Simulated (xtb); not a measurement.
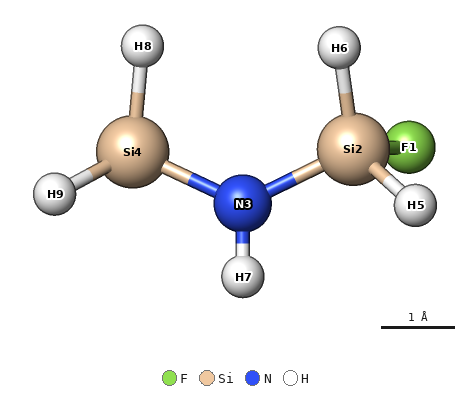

*The input geometry (ball-and-stick view, seen at a tilt; atoms are numbered from 1 in the order of the input).*

Bond lengths as drawn: F–Si 1.60 Å, H–N 1.01 Å, H–Si 1.48 to 1.49 Å and N–Si 1.71 to 1.74 Å.

# Si$_{2}$NH$_{5}$F: energy and gradient calculation

Si$_{2}$NH$_{5}$F, multiplicity 2, SMILES F[SiH2]N[SiH2], computed with GFN1-xTB (xtb 6.7.1).

The geometry comes from this level: PBE0-D4/def2-TZVP.

## The input (mol.xyz)
```
9
start
F     -1.77820000     1.20890000    -1.18180000
Si    -0.28800000     1.12360000    -0.60490000
N      0.24150000    -0.49140000    -0.40300000
Si     0.02360000    -1.53360000     0.96790000
H      0.57630000     1.79910000    -1.59880000
H     -0.30280000     1.77980000     0.71880000
H      0.60040000    -0.94220000    -1.23450000
H     -0.24630000    -0.65000000     2.13620000
H      1.26180000    -2.34070000     1.18270000
```

Machine: 1 thread of Arm Neoverse N1, 16 GiB of memory available, shared host.

Command:
```bash
xtb mol.xyz --gfn 1 --grad --json --uhf 1 > mol.out
```

## The program's output
```
* xtb version 6.7.1
   ID    Z sym.   atoms
    1    9 F      1
    2   14 Si     2, 4
    3    7 N      3
    4    1 H      5-9

           -------------------------------------------------
          |                Calculation Setup                |
           -------------------------------------------------

          program call               : xtb mol.xyz --gfn 1 --grad --json --uhf 1
          coordinate file            : mol.xyz
          omp threads                :                     1

           -------------------------------------------------
          |                 G F N 1 - x T B                 |
           -------------------------------------------------

      * Hamiltonian:
        H0-scaling (s, p, d)           1.850000    2.250000    2.000000
        zeta-weighting                 0.000000
      * Dispersion:
        s8                             2.400000
        a1                             0.630000
        a2                             5.000000
        s9                             0.000000
      * Repulsion:
        kExp                           1.500000
        rExp                           1.000000
      * Coulomb:
        alpha                          2.000000
        third order                    atomic
        anisotropic                    false
      * Halogen bond correction:
        rad-scale                      1.300000
        damping                        0.440000

          ...................................................
          :                      SETUP                      :
          :.................................................:
          :  # basis functions                  38          :
          :  # atomic orbitals                  36          :
          :  # shells                           20          :
          :  # electrons                        25          :
          :  # halogen bonds                     0          :
          :  max. iterations                   250          :
          :  Hamiltonian                  GFN1-xTB          :
          :  restarted?                      false          :
          :  GBSA solvation                  false          :
          :  PC potential                    false          :
          :  electronic temp.          300.0000000     K    :
          :  accuracy                    1.0000000          :
          :  -> integral cutoff          0.2500000E+02      :
          :  -> integral neglect         0.1000000E-07      :
          :  -> SCF convergence          0.1000000E-05 Eh   :
          :  -> wf. convergence          0.2000000E-04 e    :
          :  Broyden damping             0.4000000          :
          :  net charge                          0          :
          :  unpaired electrons                  1          :
          ...................................................

 iter      E             dE          RMSdq      gap      omega  full diag
   1    -14.8734011 -0.148734E+02  0.622E+00    3.48       0.0  T
   2    -14.8998809 -0.264798E-01  0.368E+00    3.35       1.0  T
   3    -14.8996481  0.232797E-03  0.658E-01    3.26       1.0  T
   4    -14.9015647 -0.191654E-02  0.197E-01    3.29       1.0  T
   5    -14.9016726 -0.107978E-03  0.537E-02    3.29       1.0  T
   6    -14.9016890 -0.164182E-04  0.178E-02    3.30       1.9  T
   7    -14.9016897 -0.639923E-06  0.241E-03    3.30      13.8  T
   8    -14.9016897 -0.463823E-07  0.771E-04    3.30      43.2  T
   9    -14.9016897 -0.184333E-08  0.656E-05    3.30     507.9  T
  10    -14.9016897 -0.611600E-11  0.184E-05    3.30    1806.9  T

   *** convergence criteria satisfied after 10 iterations ***

         #    Occupation            Energy/Eh            Energy/eV
      -------------------------------------------------------------
         1        2.0000           -0.8323310             -22.6489
       ...           ...                  ...                  ...
         7        2.0000           -0.5309966             -14.4492
         8        2.0000           -0.5074523             -13.8085
         9        2.0000           -0.4610895             -12.5469
        10        2.0000           -0.4572930             -12.4436
        11        2.0000           -0.4508147             -12.2673
        12        2.0000           -0.4368851             -11.8882
        13        1.0000           -0.3083116              -8.3896 (HOMO)
        14                         -0.1871534              -5.0927 (LUMO)
        15                         -0.1671670              -4.5488
        16                         -0.1516050              -4.1254
        17                         -0.1363410              -3.7100
        18                         -0.1281262              -3.4865
       ...                                ...                  ...
        36                          1.4567913              39.6413
      -------------------------------------------------------------
                  HL-Gap            0.1211582 Eh            3.2969 eV
             Fermi-level           -0.3101655 Eh           -8.4400 eV

 SCC (total)                   0 d,  0 h,  0 min,  0.011 sec
 SCC setup                      ...        0 min,  0.000 sec (  0.925%)
 Dispersion                     ...        0 min,  0.000 sec (  0.386%)
 classical contributions        ...        0 min,  0.000 sec (  0.087%)
 integral evaluation            ...        0 min,  0.002 sec ( 22.160%)
 iterations                     ...        0 min,  0.004 sec ( 32.796%)
 molecular gradient             ...        0 min,  0.004 sec ( 41.328%)
 printout                       ...        0 min,  0.000 sec (  2.166%)

         :::::::::::::::::::::::::::::::::::::::::::::::::::::
         ::                     SUMMARY                     ::
         :::::::::::::::::::::::::::::::::::::::::::::::::::::
         :: total energy             -14.813825502955 Eh    ::
         :: gradient norm              0.041690461850 Eh/a0 ::
         :: HOMO-LUMO gap              3.296883194736 eV    ::
         ::.................................................::
         :: SCC energy               -14.901689734769 Eh    ::
         :: -> electrostatic           0.028555407414 Eh    ::
         :: repulsion energy           0.090807732386 Eh    ::
         :: dispersion energy         -0.002943500571 Eh    ::
         :: halogen bond corr.         0.000000000000 Eh    ::
         :: add. restraining           0.000000000000 Eh    ::
         :: total charge               0.000000000000 e     ::
         :::::::::::::::::::::::::::::::::::::::::::::::::::::

           -------------------------------------------------
          |                Property Printout                |
           -------------------------------------------------

    * Orbital Energies and Occupations

         #    Occupation            Energy/Eh            Energy/eV
      -------------------------------------------------------------
         1        2.0000           -0.8323310             -22.6489
         2        2.0000           -0.7347114             -19.9925
         3        2.0000           -0.5991453             -16.3036
         4        2.0000           -0.5858062             -15.9406
         5        2.0000           -0.5439270             -14.8010
         6        2.0000           -0.5431534             -14.7800
         7        2.0000           -0.5309966             -14.4492
         8        2.0000           -0.5074523             -13.8085
         9        2.0000           -0.4610895             -12.5469
        10        2.0000           -0.4572930             -12.4436
        11        2.0000           -0.4508147             -12.2673
        12        2.0000           -0.4368851             -11.8882
        13        1.0000           -0.3083116              -8.3896 (HOMO)
        14                         -0.1871534              -5.0927 (LUMO)
        15                         -0.1671670              -4.5488
        16                         -0.1516050              -4.1254
        17                         -0.1363410              -3.7100
        18                         -0.1281262              -3.4865
        19                         -0.1019090              -2.7731
        20                         -0.0624044              -1.6981
        21                         -0.0533959              -1.4530
        22                         -0.0434056              -1.1811
        23                         -0.0289795              -0.7886
        24                         -0.0257882              -0.7017
       ...                                ...                  ...
        36                          1.4567913              39.6413
      -------------------------------------------------------------
                  HL-Gap            0.1211582 Eh            3.2969 eV
             Fermi-level           -0.3101655 Eh           -8.4400 eV

  Mulliken/CM5 charges         n(s)   n(p)   n(d)
     1     -0.23558 -0.21475   1.766  5.470  0.000
     2      0.44628  0.29099   1.127  1.556  0.871
     3     -0.40911 -0.68445   1.453  3.956  0.000
     4      0.22071  0.09133   1.365  1.886  0.529
     5     -0.06076  0.02484   1.061  0.000  0.000
     6     -0.05117  0.03580   1.051  0.000  0.000
     7      0.22369  0.42576   0.776  0.000  0.000
     8     -0.06200  0.02133   1.062  0.000  0.000
     9     -0.07205  0.00915   1.072  0.000  0.000

Wiberg/Mayer (AO) data.
largest (>0.10) Wiberg bond orders for each atom

 ---------------------------------------------------------------------------
     #   Z sym  total        # sym  WBO       # sym  WBO       # sym  WBO
 ---------------------------------------------------------------------------
     1   9      1.319 --     2      1.271
     2  14      4.526 --     1      1.271     3      1.194     5      0.934
                             6      0.933     4      0.144
     3   7      3.387 --     4      1.245     2      1.194     7      0.868
     4  14      3.355 --     3      1.245     9      0.954     8      0.948
                             2      0.144
     5   1      0.994 --     2      0.934
     6   1      0.993 --     2      0.933
     7   1      0.960 --     3      0.868
     8   1      1.006 --     4      0.948
     9   1      1.007 --     4      0.954
 ---------------------------------------------------------------------------

Topologies differ in total number of bonds
Writing topology from bond orders to xtbtopo.mol

 dipole moment from electron density (au)
     X       Y       Z
   0.5438  -0.3214  -0.3135  total (Debye):    1.792

           -------------------------------------------------
          | TOTAL ENERGY              -14.813825502955 Eh   |
          | GRADIENT NORM               0.041690461850 Eh/α |
          | HOMO-LUMO GAP               3.296883194736 eV   |
           -------------------------------------------------

------------------------------------------------------------------------
------------------------------------------------------------------------
 total:
 *  cpu-time:     0 d,  0 h,  0 min,  0.019 sec
 * ratio c/w:     1.000 speedup
 SCF:
 *  cpu-time:     0 d,  0 h,  0 min,  0.011 sec
 * ratio c/w:     1.000 speedup
```

## Standard error
```
normal termination of xtb
```

## Results in brief

```json
{"quantity": "outcome", "value": "converged"}
{"quantity": "electrons treated", "value": "25"}
{"quantity": "total energy", "value": "−14.813826 hartree"}
{"quantity": "dispersion energy", "value": "−0.002944 hartree"}
{"quantity": "basis functions", "value": "38"}
{"quantity": "largest force", "value": "1.388 eV/Å"}
{"quantity": "dipole moment", "value": "1.79 D"}
{"quantity": "peak memory", "value": "0.077 GiB"}
```
